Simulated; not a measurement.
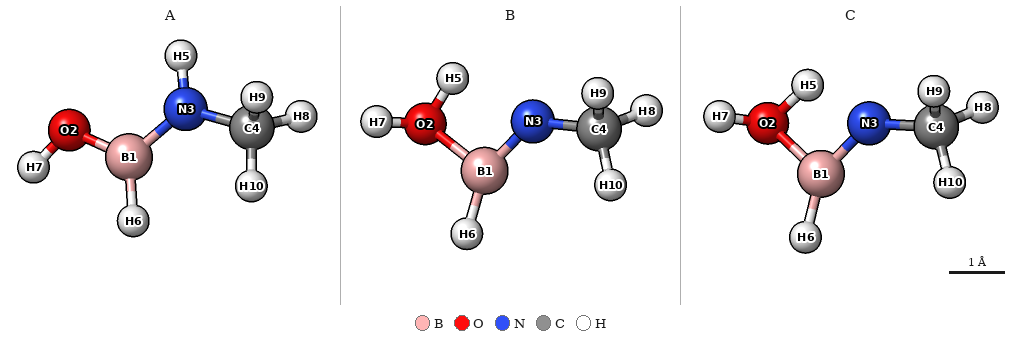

Three geometries of CH₆BNO: a saddle point and the two minima that it joins, in shuffled order. A ball-and-stick model, seen at a tilt. Sticks join atoms that are closer than about 1.2 times the sum of their covalent radii (a little more with hydrogen).

Stationary points at PBE0-D4/def2-TZVP, single-point energies with B2PLYP, PBE-D4, r2SCAN0-D4, SPW92 (LDA) (def2-TZVPP where no basis is named). The energies are electronic, without zero-point or thermal terms, and both ends are the minima reached downhill from the saddle, with any fragments still in contact.

**Which frame is the transition state, what reaction does it lead through, and what barrier is to be expected?**

Frame C is the saddle point. From A over the saddle to B, a bond forms: O2–H5 (2.55 → 1.08 → 0.99 Å). A bond breaks: N3–H5 (1.01 → 1.56 → 1.96 Å). Bonds that stay but change much: B1–O2 (1.37 → 1.58 → 1.64 Å). The saddle has one imaginary mode, 712i cm⁻¹. With B2PLYP the barrier is 277.9 kJ/mol from A and 8.7 kJ/mol from B, and B lies 269.2 kJ/mol above A.

| level | barrier from A (kJ/mol) | barrier from B (kJ/mol) | B less A (kJ/mol) |
| --- | --- | --- | --- |
| B2PLYP | 277.9 | 8.7 | 269.2 |
| PBE-D4 | 254.9 | 0.7 | 254.2 |
| r2SCAN0-D4 | 284.5 | 6.3 | 278.2 |
| SPW92 (LDA) | 244.0 | −8.3 | 252.3 |

Cost: 15 timed runs behind this (inputs of 10 atoms) took 1.9 s to 3.1 min of wall time each (median 5.5 s), on 4 threads of Intel Xeon at 2.5 GHz. For example: PBE-D4/def2-TZVPP (3 runs), 2.6 to 2.8 s each; r2SCAN0-D4/def2-TZVPP (3 runs), 4.1 to 5.5 s each; PBE0-D4/def2-TZVP vibrational analysis (3 runs), 2.3 to 3.1 min each. Each time covers all that its run computed. The hosts were shared, so the times are rough. The program was a development build.
